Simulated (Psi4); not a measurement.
## BH₃O: field calculation

- system: BH₃O
- method: CCSD(T)/6-31+G*, RHF, in an applied electric field (Psi4 1.11)

The geometry comes from this level: PBE0-D4/def2-TZVP.

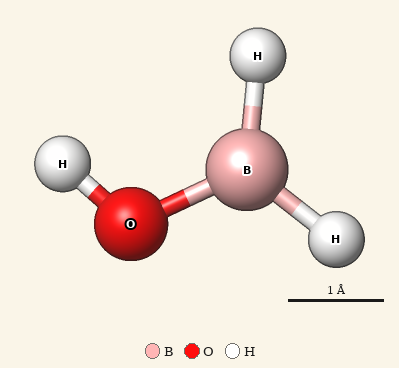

*The structure as given in the input (ball-and-stick view, seen at a tilt).*

**Input file (job.dat)**
```
memory 1600 mb

molecule system {
  0 1
  B     -0.226600    -0.352800     0.074700
  O      0.413500     0.801800     0.345900
  H     -0.820300    -0.865500     0.977800
  H     -0.190600    -0.828900    -1.028100
  H      0.874000     1.171800    -0.411700
  symmetry c1
  no_reorient
  no_com
}

set basis 6-31+G*
set scf_type df
set freeze_core true
set cc_type df
set perturb_h true
set perturb_with dipole
set perturb_dipole [0.0, 0.02, 0.0]

energy('ccsd(t)')
print_variables()
```

Machine: 1 thread of Intel Xeon @ 2.50GHz (Skylake/Cascade Lake), 16 GiB of memory available, shared host.

Run as:
```bash
psi4 job.dat job.out -n 1
```

**The program's output**
```
Psi4 1.11 release

    For method 'CCSD(T)', SCF Algorithm Type (re)set to DISK_DF.

   => Loading Basis Set <=

    Name: 6-31+G*
    Role: ORBITAL
    Keyword: BASIS

         ---------------------------------------------------------
                                   SCF
                              RHF Reference
                        1 Threads,   1525 MiB Core
         ---------------------------------------------------------

  ==> Geometry <==

    Molecular point group: c1
    Full point group: C1

    Geometry (in Angstrom), charge = 0, multiplicity = 1:

       Center              X                  Y                   Z               Mass
    ------------   -----------------  -----------------  -----------------  -----------------
         B           -0.226600000000    -0.352800000000     0.074700000000    11.009305360000
         O            0.413500000000     0.801800000000     0.345900000000    15.994914619570
         H           -0.820300000000    -0.865500000000     0.977800000000     1.007825032230
         H           -0.190600000000    -0.828900000000    -1.028100000000     1.007825032230
         H            0.874000000000     1.171800000000    -0.411700000000     1.007825032230

  Running in c1 symmetry.

  Rotational constants: A =      4.83543  B =      0.84450  C =      0.71918 [cm^-1]
  Rotational constants: A = 144962.63956  B =  25317.46979  C =  21560.42412 [MHz]
  Nuclear repulsion =   30.560696184630022

  Charge       = 0
  Multiplicity = 1
  Electrons    = 16
  Nalpha       = 8
  Nbeta        = 8

  ==> Algorithm <==

  SCF Algorithm Type is DISK_DF.
  DIIS enabled.
  MOM disabled.
  Fractional occupation disabled.
  Guess Type is SAD.
  Energy threshold   = 1.00e-08
  Density threshold  = 1.00e-08
  Integral threshold = 1.00e-12

  ==> Primary Basis <==

  Basis Set: 6-31+G*
    Blend: 6-31+G*
    Number of shells: 22
    Number of basis functions: 44
    Number of Cartesian functions: 44
    Spherical Harmonics?: false
    Max angular momentum: 2

   => Loading Basis Set <=

    Name: (6-31+G* AUX)
    Role: JKFIT
    Keyword: DF_BASIS_SCF

  ==> Integral Setup <==

  ==> DiskDFJK: Density-Fitted J/K Matrices <==

    J tasked:                  Yes
    K tasked:                  Yes
    wK tasked:                  No
    Integrals threads:           1
    Memory [MiB]:             1144
    Algorithm:                Core
    Integral Cache:           SAVE
    Schwarz Cutoff:          1E-12
    Fitting Condition:       1E-10

   => Auxiliary Basis Set <=

  Basis Set: (6-31+G* AUX)
    Blend: HEAVY-AUG-CC-PVDZ-JKFIT
    Number of shells: 83
    Number of basis functions: 277
    Number of Cartesian functions: 277
    Spherical Harmonics?: false
    Max angular momentum: 3

  Perturbing V by 0.020000 mu(y).
  Minimum eigenvalue in the overlap matrix is 4.1832481371E-03.
  Reciprocal condition number of the overlap matrix is 5.8804891673E-04.
    Using symmetric orthogonalization.

  ==> Pre-Iterations <==

  SCF Guess: Superposition of Atomic Densities via on-the-fly atomic UHF (no occupation information).

   -------------------------
    Irrep   Nso     Nmo
   -------------------------
     A         44      44
   -------------------------
    Total      44      44
   -------------------------

  ==> Iterations <==

                           Total Energy        Delta E     RMS |[F,P]|

   @DF-RHF iter SAD:  -100.44224091484813   -1.00442e+02   0.00000e+00
   @DF-RHF iter   1:  -101.25631834372638   -8.14077e-01   9.40480e-03 ADIIS/DIIS
   @DF-RHF iter   2:  -101.30203057967364   -4.57122e-02   6.07472e-03 ADIIS/DIIS
   @DF-RHF iter   3:  -101.32666956673620   -2.46390e-02   6.17402e-04 ADIIS/DIIS
   @DF-RHF iter   4:  -101.32713568915986   -4.66122e-04   1.11420e-04 ADIIS/DIIS
   @DF-RHF iter   5:  -101.32715953275419   -2.38436e-05   2.85840e-05 DIIS
   @DF-RHF iter   6:  -101.32716176993551   -2.23718e-06   7.16010e-06 DIIS
   @DF-RHF iter   7:  -101.32716193199886   -1.62063e-07   1.91772e-06 DIIS
   @DF-RHF iter   8:  -101.32716194246254   -1.04637e-08   3.40677e-07 DIIS
   @DF-RHF iter   9:  -101.32716194280304   -3.40506e-10   6.29894e-08 DIIS
   @DF-RHF iter  10:  -101.32716194281329   -1.02460e-11   1.15017e-08 DIIS
   @DF-RHF iter  11:  -101.32716194281360   -3.12639e-13   1.58174e-09 DIIS
  Energy and wave function converged.

  ==> Post-Iterations <==

    Orbital Energies [Eh]
    ---------------------

    Doubly Occupied:

       1A    -20.615550     2A     -7.615994     3A     -1.398791
       4A     -0.788966     5A     -0.657850     6A     -0.570972
       7A     -0.564204     8A     -0.453157

    Virtual:

       9A      0.009046    10A      0.079940    11A      0.101373
      12A      0.155334    13A      0.187181    14A      0.214695
      15A      0.226803    16A      0.270655    17A      0.299469
      18A      0.324629    19A      0.381075    20A      0.460360
      21A      0.470002    22A      0.712869    23A      0.742254
      24A      0.810283    25A      1.075053    26A      1.150948
      27A      1.193936    28A      1.324019    29A      1.353293
      30A      1.416213    31A      1.466483    32A      1.520206
      33A      1.531396    34A      1.648189    35A      1.876564
      36A      1.988806    37A      2.053303    38A      2.212833
      39A      2.520608    40A      2.565242    41A      2.844774
      42A      3.195967    43A      3.873408    44A      4.315901

    Final Occupation by Irrep:
              A
    DOCC [     8 ]
    NA   [     8 ]
    NB   [     8 ]

  @DF-RHF Final Energy:  -101.32716194281360

   => Energetics <=

    Nuclear Repulsion Energy =             30.5606961846300216
    One-Electron Energy =                -198.4447488376692945
    Two-Electron Energy =                  66.5568907102256730
    Total Energy =                       -101.3271619428136034

Computation Completed

Properties will be evaluated at   0.000000,   0.000000,   0.000000 [a0]

Properties computed using the SCF density matrix

 Multipole Moments:

 ------------------------------------------------------------------------------------
     Multipole            Electronic (a.u.)      Nuclear  (a.u.)        Total (a.u.)
 ------------------------------------------------------------------------------------

 L = 1.  Multiply by 2.5417464519 to convert [e a0] to [Debye]
 Dipole X            :         -3.6847903            3.8514508            0.1666605
 Dipole Y            :         -8.0638564            7.8004115           -0.2634449
 Dipole Z            :         -5.7041476            5.0620094           -0.6421382
 Magnitude           :                                                    0.7138070

 ------------------------------------------------------------------------------------

	total time  =          0 seconds =       0.00 minutes
  Constructing Basis Sets for FNOCC...

   => Loading Basis Set <=

    Name: (6-31+G* AUX)
    Role: JKFIT
    Keyword: DF_BASIS_SCF

   => Loading Basis Set <=

    Name: (6-31+G* AUX)
    Role: RIFIT
    Keyword: DF_BASIS_CC

        *******************************************************
        *                                                     *
        *                       DF-CCSD                       *
        *                 Density-fitted CCSD                 *
        *                                                     *
        *                                                     *
        *******************************************************

  ==> 3-index integrals <==

 => Primary Basis Set <=

  Basis Set: 6-31+G*
    Blend: 6-31+G*
    Number of shells: 22
    Number of basis functions: 44
    Number of Cartesian functions: 44
    Spherical Harmonics?: false
    Max angular momentum: 2

 => Auxiliary Basis Set <=

  Basis Set: (6-31+G* AUX)
    Blend: HEAVY-AUG-CC-PVDZ-RI
    Number of shells: 62
    Number of basis functions: 186
    Number of Cartesian functions: 217
    Spherical Harmonics?: true
    Max angular momentum: 3

  DFTensor Memory: Qso construction needs 0.006 GiB; user supplied 1.416 GiB.
    Number of auxiliary functions:         186

  ==> Memory <==

        Total memory available:              1.490 [GiB]
        CCSD memory requirements:            0.008 [GiB]
            3-index integrals:               0.003 [GiB]
            CCSD intermediates:              0.005 [GiB]
        (T) algorithm:                       0.001 [GiB] (low-memory)

  ==> Input parameters <==

        Freeze core orbitals?                 yes
        Use frozen natural orbitals?           no
        r_convergence:                  1.000e-07
        e_convergence:                  1.000e-06
        Number of DIIS vectors:                 8
        Number of frozen core orbitals:         2
        Number of active occupied orbitals:     6
        Number of active virtual orbitals:     36
        Number of frozen virtual orbitals:      0

  Begin singles and doubles coupled cluster iterations

   Iter  DIIS          Energy       d(Energy)          |d(T)|     time
      0   0 1   -0.2590625140   -0.2590625140    0.2436645902        0
      1   1 1   -0.2676131160   -0.0085506020    0.0537476397        0
      2   2 1   -0.2749825519   -0.0073694360    0.0180371641        1
      3   3 1   -0.2773244421   -0.0023418901    0.0084691280        0
      4   4 1   -0.2772623357    0.0000621064    0.0022568767        0
      5   5 1   -0.2772971230   -0.0000347873    0.0008201459        0
      6   6 1   -0.2772983085   -0.0000011855    0.0002401170        0
      7   7 1   -0.2772926085    0.0000057000    0.0000677548        0
      8   8 1   -0.2772923057    0.0000003028    0.0000209265        0
      9   8 2   -0.2772925772   -0.0000002715    0.0000056292        0
     10   8 3   -0.2772924217    0.0000001555    0.0000018811        0
     11   8 4   -0.2772924789   -0.0000000572    0.0000006627        0
     12   8 5   -0.2772924809   -0.0000000020    0.0000002314        0
     13   8 6   -0.2772924898   -0.0000000089    0.0000001100        0
     14   8 7   -0.2772924909   -0.0000000012    0.0000000416        0

  CCSD iterations converged!

        T1 diagnostic:                        0.014978017941
        D1 diagnostic:                        0.042657225117

        OS MP2 correlation energy:           -0.196324022383
        SS MP2 correlation energy:           -0.062738491630
        MP2 correlation energy:              -0.259062514013
      * MP2 total energy:                  -101.586224456827

        OS CCSD correlation energy:          -0.220991016958
        SS CCSD correlation energy:          -0.056301473978
        CCSD correlation energy:             -0.277292490935
      * CCSD total energy:                 -101.604454433749

  Total time for CCSD iterations:       0.42 s (user)
                                        0.15 s (system)
                                           1 s (total)

  Time per iteration:                   0.03 s (user)
                                        0.01 s (system)
                                        0.07 s (total)

	total time  =          1 seconds =       0.02 minutes

        *******************************************************
        *                                                     *
        *                      CCSD(T)                        *
        *                                                     *
        *******************************************************

        Using low-memory algorithm.

        num_threads:                      1
        available memory:        1525.88 mb
        memory requirements:        0.78 mb

        Number of abc combinations: 8436

        Computing (T) correction...

        % complete  total time
              10.0         0 s
              20.0         0 s
              30.0         0 s
              40.0         0 s
              50.0         0 s
              60.0         0 s
              70.0         0 s
              80.0         0 s
              90.0         1 s

        (T) energy                            -0.005866478292

        CCSD(T) correlation energy            -0.283158969228
      * CCSD(T) total energy                -101.610320912041

	total time  =          1 seconds =       0.02 minutes

	total time  =          1 seconds =       0.02 minutes

  Variable Map:
  ----------------------------------------------------------------------------
  "(T) CORRECTION ENERGY"                 =>      -0.005866478292
  "CC D1 DIAGNOSTIC"                      =>       0.042657225117
  "CC T1 DIAGNOSTIC"                      =>       0.014978017941
  "CCSD CORRELATION ENERGY"               =>      -0.277292490935
  "CCSD DOUBLES ENERGY"                   =>      -0.277292490935
  "CCSD ITERATIONS"                       =>      15.000000000000
  "CCSD OPPOSITE-SPIN CORRELATION ENERGY" =>      -0.220991016958
  "CCSD SAME-SPIN CORRELATION ENERGY"     =>      -0.056301473978
  "CCSD SINGLES ENERGY"                   =>       0.000000000000
  "CCSD TOTAL ENERGY"                     =>    -101.604454433749
  "CCSD(T) CORRELATION ENERGY"            =>      -0.283158969228
  "CCSD(T) TOTAL ENERGY"                  =>    -101.610320912041
  "CURRENT CORRELATION ENERGY"            =>      -0.283158969228
  "CURRENT ENERGY"                        =>    -101.610320912041
  "CURRENT REFERENCE ENERGY"              =>    -101.327161942814
  "DD SOLVATION ENERGY"                   =>       0.000000000000
  "HF KINETIC ENERGY"                     =>     101.096545060971
  "HF POTENTIAL ENERGY"                   =>    -202.423707003785
  "HF TOTAL ENERGY"                       =>    -101.327161942814
  "HF VIRIAL RATIO"                       =>       2.002281154927
  "MP2 CORRELATION ENERGY"                =>      -0.259062514013
  "MP2 DOUBLES ENERGY"                    =>      -0.259062514013
  "MP2 OPPOSITE-SPIN CORRELATION ENERGY"  =>      -0.196324022383
  "MP2 SAME-SPIN CORRELATION ENERGY"      =>      -0.062738491630
  "MP2 SINGLES ENERGY"                    =>       0.000000000000
  "MP2 TOTAL ENERGY"                      =>    -101.586224456827
  "NAUX (CC)"                             =>     186.000000000000
  "NAUX (SCF)"                            =>     277.000000000000
  "NUCLEAR REPULSION ENERGY"              =>      30.560696184630
  "ONE-ELECTRON ENERGY"                   =>    -198.444748837669
  "PCM POLARIZATION ENERGY"               =>       0.000000000000
  "PE ENERGY"                             =>       0.000000000000
  "SCF ITERATION ENERGY"                  =>    -101.327161942814
  "SCF ITERATIONS"                        =>      11.000000000000
  "SCF TOTAL ENERGY"                      =>    -101.327161942814
  "TWO-ELECTRON ENERGY"                   =>      66.556890710226

  Array Variable Map:
  ----------------------------------------------------------------------------
  "CC ALPHA-ALPHA PAIR ENERGIES"          =>       0.000000000000 ... 0.000000000000 6 by 6
  "CC ALPHA-BETA PAIR ENERGIES"           =>      -0.008740667492 ... -0.012713372875 6 by 6
  "CC SINGLET PAIR ENERGIES"              =>      -0.008740667492 ... -0.012713372875 6 by 6
  "CC TRIPLET PAIR ENERGIES"              =>       0.000000000000 ... 0.000000000000 6 by 6
  "CCSD ALPHA-ALPHA PAIR ENERGIES"        =>       0.000000000000 ... 0.000000000000 6 by 6
  "CCSD ALPHA-BETA PAIR ENERGIES"         =>      -0.008740667492 ... -0.012713372875 6 by 6
  "CCSD SINGLET PAIR ENERGIES"            =>      -0.008740667492 ... -0.012713372875 6 by 6
  "CCSD TRIPLET PAIR ENERGIES"            =>       0.000000000000 ... 0.000000000000 6 by 6
  "CURRENT DIPOLE"                        =>       0.166660512882 ... -0.642138198536 1 by 3
  "MP2 ALPHA-ALPHA PAIR ENERGIES"         =>       0.000000000000 ... 0.000000000000 6 by 6
  "MP2 ALPHA-BETA PAIR ENERGIES"          =>      -0.007846510753 ... -0.010092785579 6 by 6
  "MP2 SINGLET PAIR ENERGIES"             =>      -0.007846510753 ... -0.010092785579 6 by 6
  "MP2 TRIPLET PAIR ENERGIES"             =>       0.000000000000 ... 0.000000000000 6 by 6
  "SCF DIPOLE"                            =>       0.166660512882 ... -0.642138198536 1 by 3
  "SCF TOTAL ENERGIES"                    =>    -100.442240914848 ... -101.327161942814 1 by 12

    Psi4 run time: 0:00:02.05
```

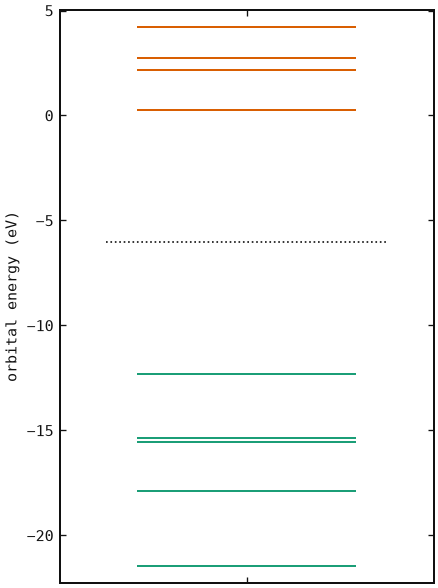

*Orbital energies near the frontier (SCF reference); the dotted line parts filled from empty levels, and levels within 0.02 eV of each other stand side by side.*

Highest filled −12.33 eV, lowest empty 0.25 eV, 12.58 eV apart.

**Key numbers**

| quantity | value |
| --- | --- |
| outcome | converged |
| total energy | −101.610321 hartree |
| SCF energy | −101.327162 hartree |
| MP2 energy | −101.586224 hartree |
| CCSD energy | −101.604454 hartree |
| correlation energy | −0.283159 hartree |
| (T) correction | −0.005866 hartree |
| basis functions | 44 |
| T1 diagnostic | 0.015 |
| HOMO of the SCF reference | −12.33 eV |
| LUMO of the SCF reference | 0.25 eV |
| wall time | 3.6 s |
| peak memory | 0.2 GiB |
